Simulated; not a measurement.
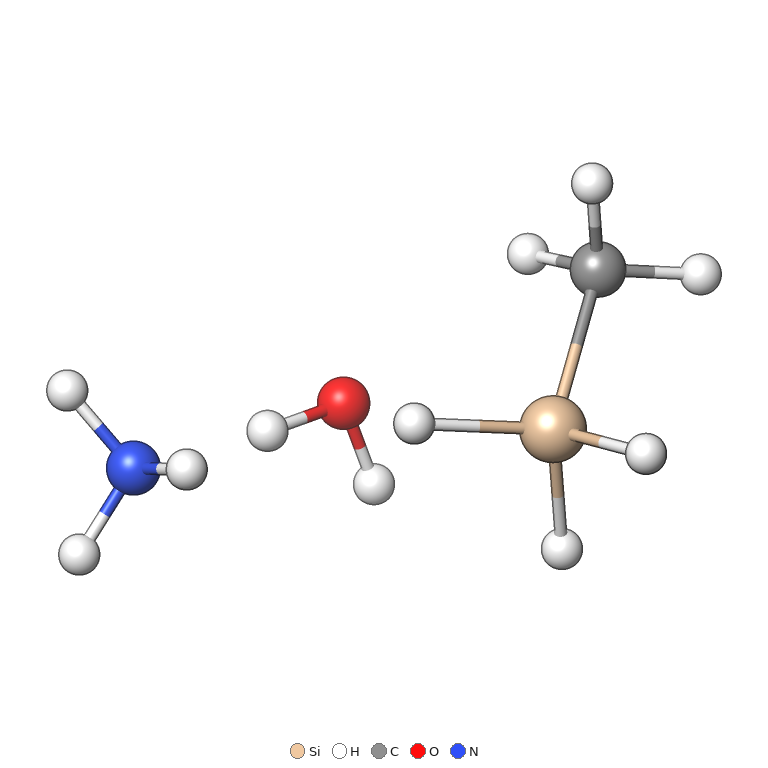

Ball-and-stick drawing of a structure.

Computed geometry: PBE0-D4/def2-TZVP optimisation.

Describe the molecule.

The species is CH11NOSi. Judged by distances it falls into 3 fragments: CH6Si, H2O, NH3. The point group is C1. Coordination: 1 Si tetrahedral; 1 C tetrahedral; 1 O bent; 1 N trigonal pyramidal.

Cost: the PBE0-D4/def2-TZVP run behind this (15 atoms in its input) needed 71 s of wall time on 8 threads of Arm Neoverse V1. The host was shared, and the program was a development build.
